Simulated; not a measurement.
# Band structure of 1T-MgBr₂ monolayer

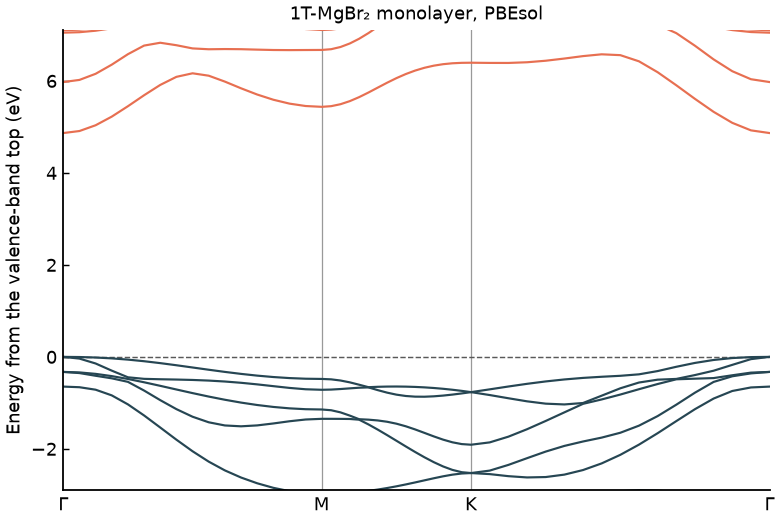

1T-MgBr₂ monolayer; a = 3.773 Å in the plane. The bands below were taken from a PBEsol calculation by the program (a plane-wave cutoff of 420 eV and 12 × 12 × 1 k-points). Zero is the top of the valence band.

Both band edges lie at Γ on this path. The smallest gap on the path, 4.87 eV, is a vertical one to within 0.01 eV. Gaps from PBEsol tend to fall short of measured ones, often by a third or more. The run leaves out spin–orbit coupling, which splits some of these bands by up to a few tenths of an eV.

```
point  highest filled (eV)  lowest empty (eV)  difference (eV)
    Γ                 0.00               4.87             4.87
    M                −0.48               5.44             5.92
    K                −0.77               6.40             7.16
```

Run time: 27 s on 4 threads of Arm Neoverse N1, shared host (SCF, bands and DOS, PBEsol-D3(BJ), MgBr2, 3 atoms, k-mesh 12×12×1, cutoff 420 eV).
